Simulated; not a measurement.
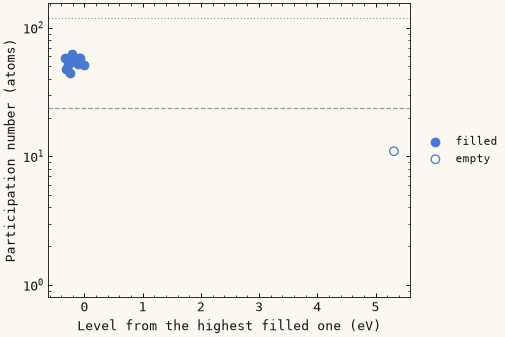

Levels near the gap of a 119-atom cell against the number of atoms over which each spreads (dotted: all atoms; dashed: a fifth of them). Host Al₂O₃ with a vacancy of O.

Structure: Al$_{48}$O$_{71}$ (defect cell), 119 atoms in the cell, cell charge +2 e.

Computed with an electronic-structure code: DFT, HSE06, PAW, plane waves, one k point, (0.25, 0.25, 0.25), 420 eV cutoff.

Q: Which of these levels are localised (under the dashed line)?

A: 1 of the 13 levels shown spreads over less than a fifth of the cell: 5.32 eV (empty, over about 11 atoms, mostly Al).

Q: How far apart are the highest filled and the lowest empty level?

A: The lowest empty level lies 5.32 eV above the highest filled one.

One k point in a finite cell, so levels carry errors of tenths of an eV.

The HSE06 single point behind this (119 atoms in its input) needed 47 s of wall time on one NVIDIA H100 GPU, with 4 threads of AMD EPYC 7R13. The host was shared, so the time is rough. The program was a development build.
